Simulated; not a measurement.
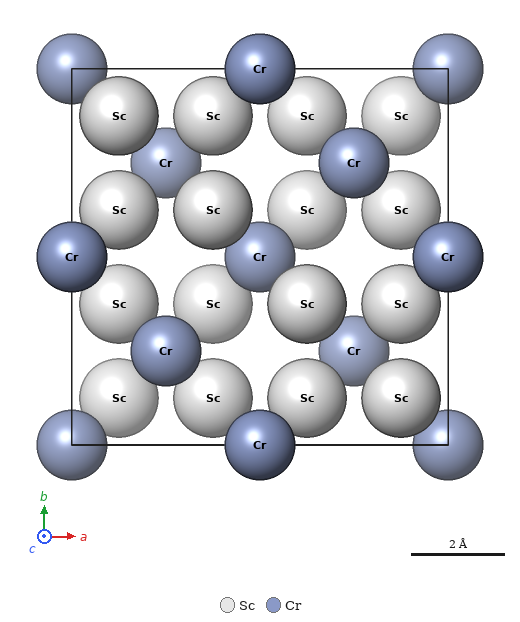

**Figure 1.** The input geometry (spheres-only view of the cell 4 times as large as that of the calculation, set on its symmetry axes, along the c axis).

## Sc$_{2}$Cr: single-point calculation

Sc$_{2}$Cr (Fd-3m, 6 atoms in the cell), computed with DFT PBE, scalar-relativistic, plane waves, PAW, spin-polarised.

The structure was made by swapping elements on the sites of another compound; it need not be a known phase. It belongs to a series of runs on one base structure; here: cubic Laves (C15) type (Fd-3m, No. 227); cell x1. Figures and captions count atoms from 1; the log counts them from 0 in places.

### The input
```yaml
crystal:
  lattice:
    - [0.0, 4.0605279076, 4.0605279076]
    - [4.0605279076, 0.0, 4.0605279076]
    - [4.0605279076, 4.0605279076, 0.0]
  atoms:
    - { symbol: Sc, position: [0.125, 0.125, 0.125], spin: -0.24 }
    - { symbol: Sc, position: [0.625, 0.125, 0.125], spin: -0.24 }
    - { symbol: Sc, position: [0.125, 0.125, 0.625], spin: -0.24 }
    - { symbol: Sc, position: [0.125, 0.625, 0.125], spin: -0.24 }
    - { symbol: Cr, position: [0.5, 0.5, 0.5], spin: 4.25 }
    - { symbol: Cr, position: [0.75, 0.75, 0.75], spin: 4.25 }
basis:
  ecutwfc: 420
kpoints:
  mp_grid: { grid: [6, 6, 6] }
hamiltonian:
  xc: pbe
scf:
  occupations: { method: gaussian, width: 0.1 }
output:
  forces: true
  stress: true
  eigenvalues: true
  populations: true
magnetization:
  spin_polarized: true
```

Run on 1 thread of Intel Xeon (Granite Rapids), 192 GiB of memory available, shared host.

Command:
```bash
dft run input.yaml --threads 1 --pin off --max-ram 2560MiB --backend cpu --events-out ev --progress --plain --runs-dir out
```

### Log
```
Engine: dft, x86_64-unknown-linux-gnu
Pseudopotentials: kind: paw
Pseudopotential: Sc, paw, valence charge 11, recommended cutoff 420 eV (normal), Sc.paw
Pseudopotential: Cr, paw, valence charge 14, recommended cutoff 420 eV (normal), Cr.paw
Functional definition: PBE
  parameter kappa = 0.804
  parameter beta = 0.06672455060314922
  exchange = pbe_x(kappa = kappa, mu = beta*pi^2/3)
  correlation = pbe_c(beta = beta)
Crystal: 6 atoms, lattice volume = 133.899 Å³
Basis set: ecut = 420 eV, 2685 PW (Γ), exchange–correlation on 80×80×80 points (8 copies of the dense FFT grid, shifted against one another)
Bands: 49, of which v1, the nominal top of the filled ones, is band 36 counted from 1 (35 counted from 0)
Symmetry: 48 space group operations
Space group: Fd-3m (ITA 227), of the structure as read, at distance tolerance 5.1e-5 Å
Magnetic group: BNS 227.128 (UNI 1630), of the structure as read, at distance tolerance 5.1e-5 Å
k-points: 16 of 216
Non-local potential: Sc, projectors of the file, l = 0: 3, l = 1: 2, l = 2: 3, l = 3: 1
Non-local potential: Cr, projectors of the file, l = 0: 3, l = 1: 2, l = 2: 3, l = 3: 1
PAW form: soft (Blöchl's): semilocal exchange-correlation on the pseudo side does not see the compensation charge
PAW one-centre angular grid: Sc, 590 points (default); XC on 64 Gauss nodes
PAW one-centre angular grid: Cr, 590 points (default); XC on 64 Gauss nodes
Initial density: superposition of atomic densities (chi_scale 0.1, normalization cell)
Starting moments: Σ|m| = 9.46 μB on 6 of 6 sites
Initial wavefunctions: pseudopotential atomic-orbital guess
Functional: x = pbe(κ = 0.804, μ = 0.2195149727645171), c = pbe(β = 0.06672455060314922)
SCF iter   1: F=—  HF=-15288.956685 eV  |F-HF|=—  |Δ(HF+E_count)|=         —  Δρ=9.55e-2 (↑9.55e-2 ↓2.73e-2)  dr2=3.15e1  dr2_m=1.65e0  M=7.713 μB ∫|m|=8.042 μB  β_m=0.30  ethr=3.10e-3  ⟨swp⟩=5.0  Hψ=5226  notcnv=0
Mixer restart at iter 1: flushing history
preconditioner: auto → Kerker (q_TF=auto, 2.460 Å⁻¹)  [metal: Δε(μ)=0.030 eV  Ē_g=3.437 eV  σ=0.100 eV  W_gap=0.17  n_scr=26 (ndim 8)  ℏωp=15.7 eV  f_vac=0.000  D(μ)=8.43/eV (n_scr^D=88)]
spin=Collinear: Kerker preconditioning applied to the charge; magnetization (m = ρ↑ − ρ↓) channel mixes plain (no charge-response kernel on spin).
SCF iter   2: F=—  HF=-15294.617353 eV  |F-HF|=—  |Δ(HF+E_count)|=    5.66e0  Δρ=1.96e-2 (↑1.65e-2 ↓1.96e-2)  dr2=3.46e0  dr2_m=5.67e-2  M=7.743 μB ∫|m|=8.676 μB  β_m=0.32  ethr=3.10e-3  ⟨swp⟩=3.2  Hψ=3568  notcnv=0  defer=153
SCF iter   3: F=—  HF=-15294.512417 eV  |F-HF|=—  |Δ(HF+E_count)|=   1.05e-1  Δρ=1.38e-2 (↑1.31e-2 ↓1.38e-2)  dr2=1.48e0  dr2_m=6.71e-2  M=7.612 μB ∫|m|=8.839 μB  β_m=0.62  ethr=3.10e-3  ⟨swp⟩=2.2  Hψ=2024  notcnv=0  defer=150
SCF iter   4: F=—  HF=-15294.177157 eV  |F-HF|=—  |Δ(HF+E_count)|=   3.35e-1  Δρ=8.55e-3 (↑8.55e-3 ↓3.14e-3)  dr2=1.60e-1  dr2_m=1.53e-2  M=7.179 μB ∫|m|=9.187 μB  β_m=0.81  ethr=2.05e-3  ⟨swp⟩=3.3  Hψ=2468  notcnv=0  defer=156
SCF iter   5: F=—  HF=-15294.310236 eV  |F-HF|=—  |Δ(HF+E_count)|=   1.33e-1  Δρ=6.13e-3 (↑6.13e-3 ↓1.04e-3)  dr2=6.50e-2  dr2_m=1.21e-2  M=7.127 μB ∫|m|=9.262 μB  β_m=0.87  ethr=2.22e-4  ⟨swp⟩=2.4  Hψ=2345  notcnv=0  defer=143
SCF iter   6: F=—  HF=-15294.323054 eV  |F-HF|=—  |Δ(HF+E_count)|=   1.28e-2  Δρ=1.93e-3 (↑1.93e-3 ↓5.56e-4)  dr2=5.70e-3  dr2_m=1.66e-3  M=7.052 μB ∫|m|=9.296 μB  β_m=0.94  ethr=9.03e-5  ⟨swp⟩=2.0  Hψ=2068  notcnv=0  defer=147
SCF iter   7: F=—  HF=-15294.323763 eV  |F-HF|=—  |Δ(HF+E_count)|=   7.08e-4  Δρ=2.12e-4 (↑1.50e-4 ↓2.12e-4)  dr2=2.47e-5  dr2_m=3.51e-5  M=6.989 μB ∫|m|=9.346 μB  β_m=0.97  ethr=7.91e-6  ⟨swp⟩=2.1  Hψ=1958  notcnv=0  defer=146
SCF iter   8: F=—  HF=-15294.323801 eV  |F-HF|=—  |Δ(HF+E_count)|=   3.85e-5  Δρ=8.55e-5 (↑8.55e-5 ↓5.95e-5)  dr2=7.99e-6  dr2_m=4.44e-6  M=6.975 μB ∫|m|=9.357 μB  β_m=0.98  ethr=3.43e-8  ⟨swp⟩=2.1  Hψ=2696  notcnv=0  defer=146
SCF iter   9: F=—  HF=-15294.323812 eV  |F-HF|=—  |Δ(HF+E_count)|=   1.10e-5  Δρ=3.56e-5 (↑3.56e-5 ↓1.70e-5)  dr2=2.13e-6  dr2_m=6.74e-7  M=6.967 μB ∫|m|=9.366 μB  β_m=0.99  ethr=1.11e-8  ⟨swp⟩=2.5  Hψ=2654  notcnv=0  defer=146
SCF iter  10: F=—  HF=-15294.323814 eV  |F-HF|=—  |Δ(HF+E_count)|=   1.52e-6  Δρ=1.60e-5 (↑1.60e-5 ↓7.24e-6)  dr2=6.54e-7  dr2_m=8.15e-8  M=6.965 μB ∫|m|=9.368 μB  β_m=1.00  ethr=2.95e-9  ⟨swp⟩=2.0  Hψ=1966  notcnv=0  defer=146
SCF iter  11: F=—  HF=-15294.323814 eV  |F-HF|=—  |Δ(HF+E_count)|=   9.16e-8  Δρ=5.35e-6 (↑5.35e-6 ↓1.61e-6)  dr2=3.13e-8  dr2_m=1.04e-8  M=6.965 μB ∫|m|=9.369 μB  β_m=1.00  ethr=9.08e-10  ⟨swp⟩=2.0  Hψ=1965  notcnv=0  defer=146
SCF iter  12: F=-15294.323814 eV  HF=-15294.323814 eV  |F-HF|=3.12e-9  |Δ(HF+E_count)|=   8.75e-9  Δρ=1.08e-6 (↑1.08e-6 ↓5.37e-7)  dr2=4.09e-9  dr2_m=2.00e-10  M=6.965 μB ∫|m|=9.369 μB  ethr=4.35e-11  ⟨swp⟩=10.0  Hψ=6661  notcnv=0
SCF 1 converged in 12 iterations: F = -15294.323814 eV  dr2 = 4.09e-9
  greatest PAW one-centre occupation: 1.000 electrons in one spin orbital (limit 2), on the Cr atom at site 5 (counted from 0), in its partial waves of l = 0
```

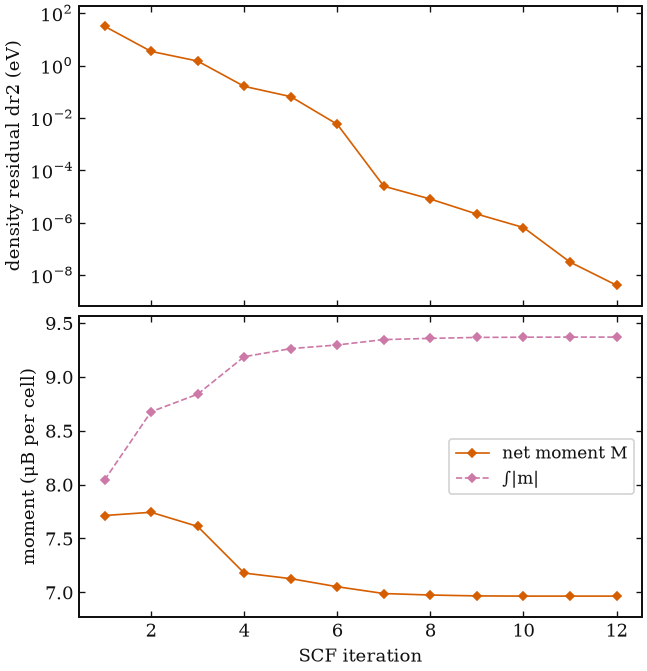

**Figure 2.** Convergence of the self-consistent field: density residual dr2 and magnetic moment against the SCF iteration. The residual falls at every step. The net moment goes from 7.7 to 7.0 μB per cell.

```
SCF converged after 12 iterations
Magnetization: 6.9647 μB (39.4824 up, 32.5176 down)
Absolute magnetization: 9.3688 μB (∫|ρ↑−ρ↓|, with the PAW one-centre terms)
Spin contamination: 1.2630 ħ² per cell (⟨S²⟩ above its minimum at these occupations)
Per-site moments (μB) at R_I (Å): [(-0.22328323422796872, 1.1843810626977378), (-0.2232832342279693, 1.1843810626977378), (-0.22328323422796958, 1.1843810626977378), (-0.22328323422796892, 1.1843810626977378), (3.8657417677525983, 1.3888099005284729), (3.8657417677525987, 1.3888099005284726)]
Free energy (F): -15294.323814 eV
Harris-Foulkes:  -15294.323814 eV  (|F-HF|=3.12e-9)
Internal energy: -15294.286828 eV  (E = F + TS)
E sigma→0 (E₀):  -15294.305321 eV
Entropy (-TS):   -0.036986 eV (-6.164 meV/atom)
Fermi energy:    9.950726 eV
--- Per-component energies (eV) ---
  E_band       = -1176.569320
  E_kinetic    = 1724.317586
  E_local      = -6817.387420  (includes V_loc(G=0)·N_el)
  E_nonlocal   = 506.438855
  E_hartree    = 2615.851704
  E_xc         = -690.764437
  E_vxc        = -864.851764  (∫ρ·V_xc dr)
  E_paw        = -6221.848711  (= ΣΔE_a)
  E_vpaw       = -956.788073  (= ΣTr[D̂ρ^β])
  E_aug_tail   = 0.000785  (compensation charges beyond the density's cutoff)
  E_ewald      = -6410.895190
  E_smearing   = -0.036986  (= −TS)
  E_closure    = -0.000000  (closes the sum)
  Σ components = -15294.323814   (vs F -15294.323814, Δ=0.00e0)
--- Forces (eV/Å), atoms counted from 1 ---
  atom   1  Sc     0.00000000    -0.00000000     0.00000000
  atom   2  Sc     0.00000000    -0.00000000    -0.00000000
  atom   3  Sc     0.00000000    -0.00000000     0.00000000
  atom   4  Sc     0.00000000    -0.00000000     0.00000000
  atom   5  Cr     0.00000000    -0.00000000    -0.00000000
  atom   6  Cr     0.00000000     0.00000000    -0.00000000
  max |Σ_I F_I| component: 3.47e-18 eV/Å
--- Stress (GPa, compression-positive) ---
        0.036807      -0.000000       0.000000
       -0.000000       0.036807      -0.000000
        0.000000      -0.000000       0.036807
  P = ⅓ Tr σ = 0.0368 GPa (0.368 kbar)
--- Band table (eV; the first three rows and the last of 32) ---
  k-point 0 ↑: bands = ["-62.8084", "-62.8070", "-39.3409", "-39.1634", "-39.1634", "-39.1634", "-34.1534", "-34.1534", "-34.1534", "-34.1461", "-34.1461", "-34.1461", "-18.6228", "-18.1537", "-18.1537", "-18.1537", "-18.0140", "-18.0140", "-17.6538", "-17.6538", "-17.6538", "-17.5152", "-17.5152", "-17.5152", "4.3675", "7.4566", "8.0296", "8.0296", "8.0296", "8.2639", "8.2639", "8.6265", "8.6265", "8.6265", "8.9222", "8.9222", "8.9322", "8.9322", "8.9322", "10.1055", "10.1055", "10.1055", "10.6746", "10.6746", "11.5367", "12.2823", "12.2823", "12.2823", "13.3070"]
  k-point 1 ↑: bands = ["-62.8083", "-62.8071", "-39.3323", "-39.1723", "-39.1634", "-39.1634", "-34.1535", "-34.1535", "-34.1532", "-34.1462", "-34.1459", "-34.1459", "-18.5793", "-18.1414", "-18.1347", "-18.1347", "-18.0034", "-18.0034", "-17.6778", "-17.6778", "-17.6538", "-17.5783", "-17.5229", "-17.5229", "4.5881", "7.5234", "7.9533", "7.9831", "7.9831", "8.3607", "8.3607", "8.3825", "8.5561", "8.5561", "8.9070", "8.9070", "8.9566", "9.1198", "9.1198", "10.0001", "10.1615", "10.1615", "10.7075", "10.7075", "11.5506", "11.8648", "12.0352", "12.0352", "13.1562"]
  k-point 2 ↑: bands = ["-62.8082", "-62.8072", "-39.3113", "-39.1940", "-39.1635", "-39.1635", "-34.1538", "-34.1538", "-34.1528", "-34.1466", "-34.1456", "-34.1456", "-18.4843", "-18.1016", "-18.1016", "-18.0863", "-17.9562", "-17.9562", "-17.7514", "-17.7514", "-17.7430", "-17.6537", "-17.5337", "-17.5337", "5.2161", "7.1484", "7.6755", "7.9469", "7.9469", "8.4057", "8.4057", "8.5014", "8.5890", "8.5890", "8.8497", "8.8497", "8.9777", "9.5053", "9.5053", "9.8460", "10.2464", "10.2464", "10.8341", "10.8341", "10.9136", "11.4865", "11.6780", "11.6780", "12.6807"]
  k-point 15 ↓: bands = ["-59.1312", "-59.1312", "-39.4340", "-39.4340", "-39.3435", "-39.3435", "-30.5241", "-30.5241", "-30.5184", "-30.5184", "-30.5126", "-30.5126", "-18.4238", "-18.4238", "-18.1983", "-18.1983", "-18.0791", "-18.0791", "-18.0636", "-18.0636", "-17.9372", "-17.9372", "-17.7810", "-17.7810", "7.2188", "7.2188", "7.8168", "7.8168", "9.3492", "9.3492", "9.5985", "9.5985", "9.8798", "9.8798", "10.2811", "10.2811", "10.5485", "10.5485", "10.9092", "10.9092", "11.3290", "11.3290", "12.1025", "12.1025", "12.4960", "12.4960", "12.5527", "12.5527", "12.8878"]
--- Löwdin populations: 6 sites ---
  site symbol       q [e]    m [muB]
     0     Sc     10.9614    -0.3563
     1     Sc     10.9614    -0.3563
     2     Sc     10.9614    -0.3563
     3     Sc     10.9614    -0.3563
     4     Cr     13.7055     4.1548
     5     Cr     13.7055     4.1548
  spilling = 0.010326 (of n_electrons = 72.000000)
```

### File populations.tsv
```
# site	symbol	l	j	q_up	q_dn
# orbitals = lowdin
# n_electrons = 72.000000
# spilling = 0.010326
0	Sc	0_3S	-	0.976023	0.975383
0	Sc	0_4S	-	0.440505	0.489505
0	Sc	1_3P	-	2.988293	2.987652
0	Sc	2_3D	-	0.897724	1.206310
1	Sc	0_3S	-	0.976023	0.975383
1	Sc	0_4S	-	0.440505	0.489505
1	Sc	1_3P	-	2.988293	2.987652
1	Sc	2_3D	-	0.897724	1.206310
2	Sc	0_3S	-	0.976023	0.975383
2	Sc	0_4S	-	0.440505	0.489505
2	Sc	1_3P	-	2.988293	2.987652
2	Sc	2_3D	-	0.897724	1.206310
3	Sc	0_3S	-	0.976023	0.975383
3	Sc	0_4S	-	0.440505	0.489505
3	Sc	1_3P	-	2.988293	2.987652
3	Sc	2_3D	-	0.897724	1.206310
4	Cr	0_3S	-	0.997423	0.997735
4	Cr	0_4S	-	0.494965	0.408526
4	Cr	1_3P	-	2.997862	2.998284
4	Cr	2_3D	-	4.439905	0.370784
5	Cr	0_3S	-	0.997423	0.997735
5	Cr	0_4S	-	0.494965	0.408526
5	Cr	1_3P	-	2.997862	2.998284
5	Cr	2_3D	-	4.439905	0.370784
```

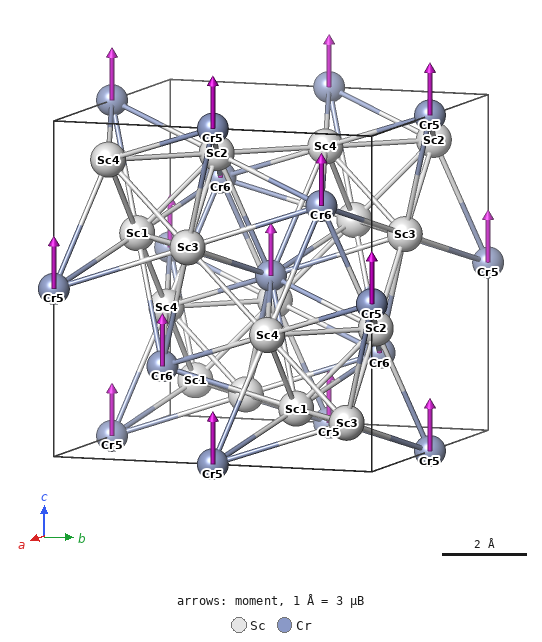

**Figure 3.** Magnetic moments of the sites as pink arrows (ball-and-stick view of the cell 4 times as large as that of the calculation, set on its symmetry axes, seen slightly off an axis; atoms are numbered from 1 in the order of the input); small moments hardly show. The run is collinear, so the axis drawn is arbitrary. Site moments: Cr5, Cr6 (3.87 μB); all 4 Sc atoms (−0.22 μB). They are counted near the atoms and needn't add up to the moment of the cell.

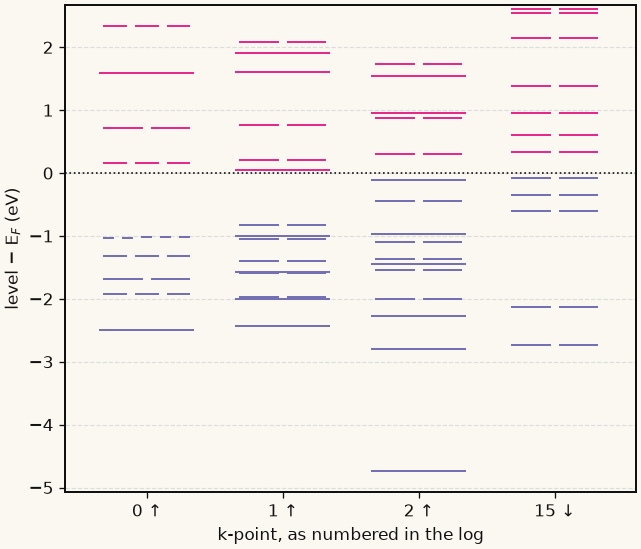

**Figure 4.** Kohn–Sham levels near the Fermi level (dotted) at the few k-points that the log prints; levels within 0.02 eV of each other stand side by side. The system is metallic on the full mesh.

### Summary

| quantity | value |
| --- | --- |
| outcome | converged |
| space group (tolerance 0.01 Å) | Fd-3m (227) |
| electrons treated | 72 |
| free energy | −15294.3238 eV |
| Fermi energy | 9.951 eV |
| gap on the k-point mesh | none (metallic) |
| net moment of the cell | 6.96 μB |
| integrated absolute moment | 9.37 μB |
| pressure | 0.04 GPa |
| largest force (length of the vector) | under 0.001 eV/Å |
| wall time | 11 s |
| peak memory | 0.56 GiB |
